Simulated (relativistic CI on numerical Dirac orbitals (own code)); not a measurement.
Run report: Ru⁴⁺, relativistic CI calculation

- system: Ru⁴⁺.
- method: Dirac-Coulomb-Breit CI, KLI orbitals optimised for each configuration, model QED (radiative potential, 1s self-energy scaled to tabulated hydrogen-like ionisation energies), valence Slater integrals scaled by 0.8, multiplet model of core-to-valence dipole absorption in a parametric crystal field (relativistic CI on numerical Dirac orbitals, in-house)

## The input
```
atom Ru  Z=44  charge=4  electrons=40
nucleus A=102  rms_radius_fm=4.4809
hamiltonian dirac-coulomb  breit=on  qed=on  c_scale=1
orbitals kli  potential=per-configuration
slater_scale 0.8
correlation none
mixing on
configurations
  [Kr] 4d4
  [Ne] 3s2 3p5 3d10 4s2 4p6 4d5
end
absorption M2,3 T=300 lorentz=3.0 gauss=0.4
crystal_field D4h 10Dq=29700 Ds=2360 Dt=700
```

The program writes its results to a structured record and prints no log; tables and figures of this report are taken from that record.

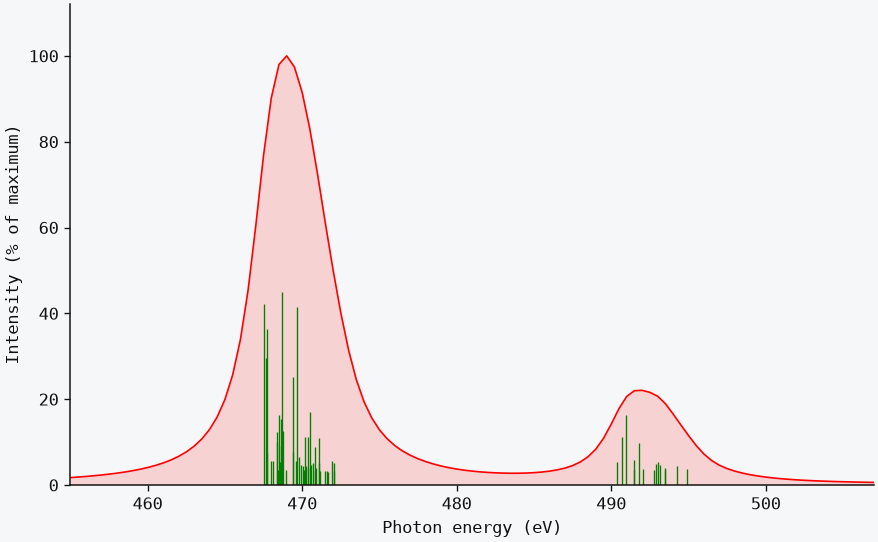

Fig. 1: M₂,₃ X-ray absorption of Ru⁴⁺, [Kr] 4d⁴, in a field of D4h symmetry with 10Dq = 29,700, Ds = 2,360, Dt = 700 cm⁻¹. Sticks are the strongest transitions, on a scale of their own. Multiplet model: relativistic Dirac–Coulomb–Breit theory, one configuration a step, Slater integrals scaled by 0.8, 300 K, Voigt broadening (Lorentzian 3 eV, Gaussian 0.4 eV full widths), computed with a radial Dirac CI code. The main maxima lie at 469.0 eV (100) and 491.8 eV (22), heights in % of the largest; the centroid is at 473.5 eV. The lower edge holds 0.82 of the intensity (branching ratio, edges parted at 486 eV), and the core spin-orbit splitting of the orbitals is 22.6 eV. The ground state has S = 1.24.

## Key numbers

| quantity | value |
| --- | --- |
| outcome | converged |
| hardware | 1 CPU thread, shared host |
| CPU time | 1.9 s |

## Notes

Caveats: free-ion energies, so absolute edge positions are off by a few eV from solids.
